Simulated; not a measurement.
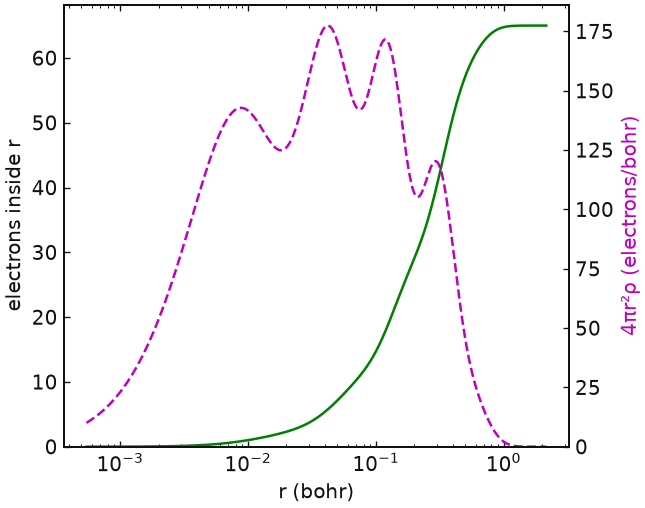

U²⁷⁺ (Z = 92, 65 electrons); electrons: [Kr] 4d10 4f14 5s2 5p3 (5p1/2: 2, 5p3/2: 1). All numbers are computed, not measured: Dirac Kohn-Sham, BLYP, spin-unpolarised, spherical densities, finite nucleus (the in-house radial solver).

```
Z 92
configuration [Kr] 4d10 4f14 5s2 5p3
relativity Dirac
functional b88,lyp
spin unpolarised
j_filling energy
nucleus finite rms 5.8571 fm
c 137.035999084
```

The plot shows the number of electrons inside radius r (solid) and the radial density 4πr²ρ (dashed).

### Describe it and give its main numbers.

The count levels off at 65 electrons. Half of them lie within 0.232 bohr, 90 % within 0.531 bohr and 99 % within 0.878 bohr. The radial density has minima at 0.0180, 0.0743 and 0.212 bohr, where the count stands at 2.1, 10.9 and 30.4; these part the shells that the density resolves.

Time and hardware: the run behind this took 0.12 s on one thread (processor not recorded).
